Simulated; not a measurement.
# RbSnS: a trial structure relaxed, part 2 of 2

The task: take a trial cell of RbSnS to zero force and stress.

DFT PBE, scalar-relativistic, plane waves, PAW. The steps go on from the part before.

## Step 4: Full relaxation

The end of the coarse run is made exact in the group found at a tolerance of 0.06 Å and reduced to its primitive cell.

input.yaml reads:

```yaml
crystal:
  lattice:
    - [4.6383200824, 0.0, 0.0]
    - [0.0, 4.6383200824, 0.0]
    - [0.0, 0.0, 5.2327486466]
  atoms:
    - { symbol: Rb, position: [0.0, 0.0, 0.0] }
    - { symbol: Sn, position: [0.5, 0.5, 0.5] }
    - { symbol: S, position: [0.5, 0.5, 0.0] }
basis:
  ecutwfc: 420
kpoints:
  mp_grid: { grid: [10, 10, 10] }
hamiltonian:
  xc: pbe
scf:
  occupations: { method: gaussian, width: 0.1 }
output:
  forces: true
  stress: true
  eigenvalues: true
  write_density: true
  write_potential: true
  elf: true
  volumetric_format: npy
relax:
  adjacent_minimum: "off"
  f_tol: 0.01
  max_steps: 80
  cell: { stress_tol: 0.05 }
```

Started as:

```sh
$ dft run input.yaml --threads 1 --pin off --max-ram 2048MiB --backend cpu --events-out ev --progress --plain --runs-dir out
```

The log of the run (excerpt; [...] marks lines left out):

```text
Warning: RAYON_NUM_THREADS=1 ignored (pool sized by the plan → 1); use --threads N
[...]
Pseudopotentials: kind: paw
Pseudopotential: Rb, paw, valence charge 9, recommended cutoff 420 eV (normal), Rb.paw
Pseudopotential: Sn, paw, valence charge 14, recommended cutoff 420 eV (normal), Sn.paw
Pseudopotential: S, paw, valence charge 6, recommended cutoff 420 eV (normal), S.paw
Functional definition: PBE
[...]
Crystal: 3 atoms, lattice volume = 112.577 Å³
Basis set: ecut = 420 eV, 2201 PW (Γ), exchange–correlation on 64×64×72 points (8 copies of the dense FFT grid, shifted against one another)
Bands: 19, of which v1, the nominal top of the filled ones, is band 15 counted from 1 (14 counted from 0)
Symmetry: 16 space group operations
Space group: P4/mmm (ITA 123), of the structure as read, at distance tolerance 4.8e-5 Å
k-points: 126 of 1000
[...]
--- Stress (GPa, compression-positive) ---
        0.031721       0.000000       0.000000
        0.000000       0.031721       0.000000
        0.000000       0.000000      -0.004858
  P = ⅓ Tr σ = 0.0195 GPa (0.195 kbar)
--- Band table (eV; the first three rows and the last of 126) ---
  k-point 0: bands = ["-22.2342", "-17.0783", "-17.0772", "-17.0522", "-17.0229", "-17.0229", "-7.7817", "-6.4568", "-6.3181", "-6.3181", "-1.4268", "0.2040", "2.5420", "2.5420", "6.6417", "6.6417", "7.0047", "7.5761", "9.8535"]
[...]
--- Relaxed structure (3 steps of the walk, 3 accepted, 1 SCFs on fresh bases) ---
  F+E_penalty+E_count = -10194.74517515 eV   max|allowed force component| = 4.076e-30 eV/Å   (the final SCF, on the basis selected at the relaxed cell)
  cell:  # Å, volume = 115.1753 Å³
    - [4.6491582498212125, 0.0, 0.0]
    - [0.0, 4.6491582498212125, 0.0]
    - [0.0, 0.0, 5.328570656057614]
  atoms:
    - { symbol: Rb, position: [3.8927010011969366e-35, -7.352879668927547e-36, 0.0] }
    - { symbol: Sn, position: [0.5, 0.5, 0.5] }
    - { symbol: S, position: [0.5, 0.5, 0.0] }
```

Wall time 69 s (1 thread of Arm Neoverse V1, shared host); peak memory 0.53 GiB.

Relaxation path:

| step | energy from step 1 (eV/cell) | largest force component (eV/Å) | pressure (GPa) | volume (Å³) |
| --- | --- | --- | --- | --- |
| 1 | 0.0000 | 0.0000 | 0.77 | 112.58 |
| 2 | -0.0122 | 0.0000 | 0.05 | 114.98 |
| 3 | -0.0123 | 0.0000 | 0.02 | 115.18 |
| 4 | -0.0124 | 0.0000 | 0.02 | 115.18 |

Step 1 is the start. Step 4 repeats the geometry before it on a plane-wave basis chosen anew for that cell, so its energy need not be comparable with the rows above.

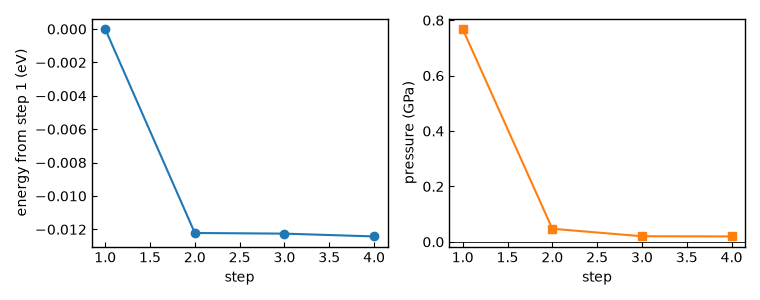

Energy and pressure along the relaxation.

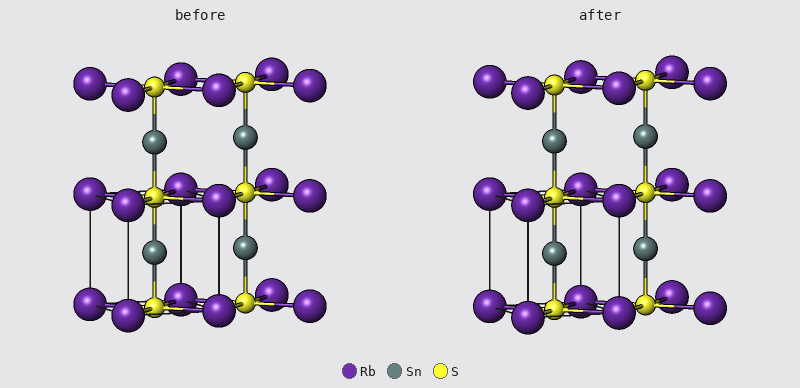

The structure before (left) and after (right) the relaxation, drawn at the same scale.

|  | before | after | change |
| --- | --- | --- | --- |
| a (Å) | 4.638 | 4.649 | +0.2 % |
| b (Å) | 4.638 | 4.649 | +0.2 % |
| c (Å) | 5.233 | 5.329 | +1.8 % |
| volume (Å³/atom) | 37.53 | 38.39 | +2.3 % |
| shortest distance (Å) | 2.616 | 2.664 | +1.8 % |
| space group (0.01 Å) | P4/mmm | P4/mmm | same |

The run keeps the 16 symmetry operations of the start, so it could not have lowered the symmetry.

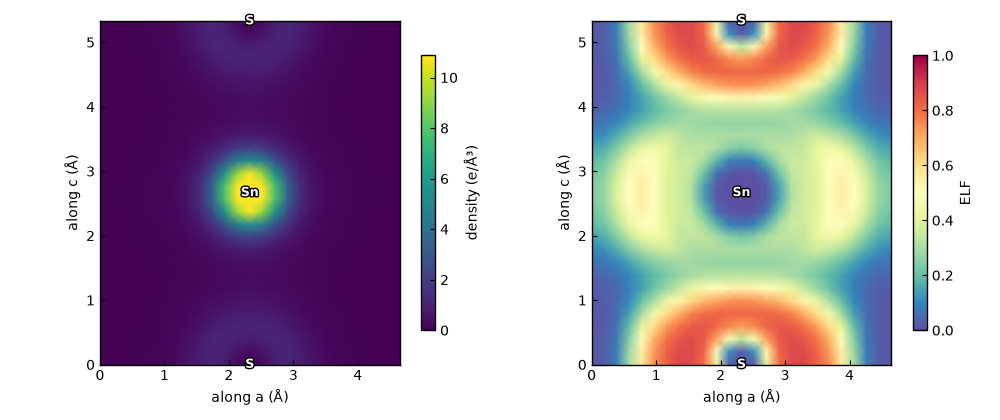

Density (left) and ELF (right) in a lattice plane of the grid's cell (edges 4.65 and 5.33 Å, at 0.500 of the third edge), which holds Sn and S. Only atoms in the plane are labelled; the density scale stops at 10.88 e/Å³. Both are smooth fields of the valence electrons: close to the nuclei they are not physical.

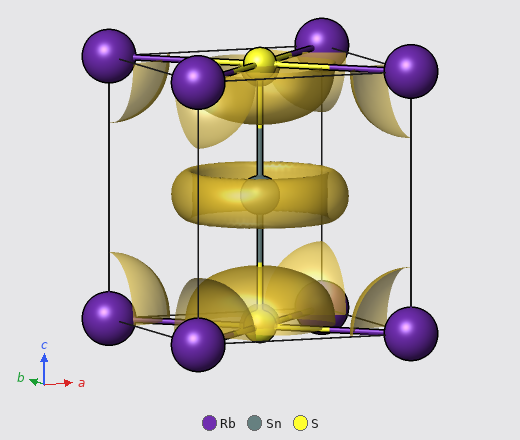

Surface of ELF = 0.50, drawn in one cell.

The highest ELF values outside the cores: 0.88 in the shell around S, 0.9 Å from S; 0.56 beside Sn, off the lines to its neighbours, 1.6 Å from Sn.

## Step 5: Outcome

The summary covers parts 1 to 2. Changes of volume or cell count from the first structure of part 1.

| quantity | value |
| --- | --- |
| symmetry at the end (tolerance 0.05 Å) | space group P4/mmm (No. 123) |
| conventional cell | a = 4.649 Å, b = 4.649 Å, c = 5.329 Å, α = 90.00°, β = 90.00°, γ = 90.00° |
| volume | 38.39 Å³/atom |
| energy over the elements, grey Sn | -0.37 eV/atom |
| gap on the mesh | none (metal) |

In words: The space group P4/mmm (No. 123) is kept, and the volume per atom grows by 21.6 % from the first guess. It lies below the elements, which doesn't yet make it stable: competing phases were not computed in this session. No finished test with a distortion of lower symmetry is shown, so the end may be a saddle point. Spin polarisation is off in the runs that give these values; a magnetic solution could lie lower.
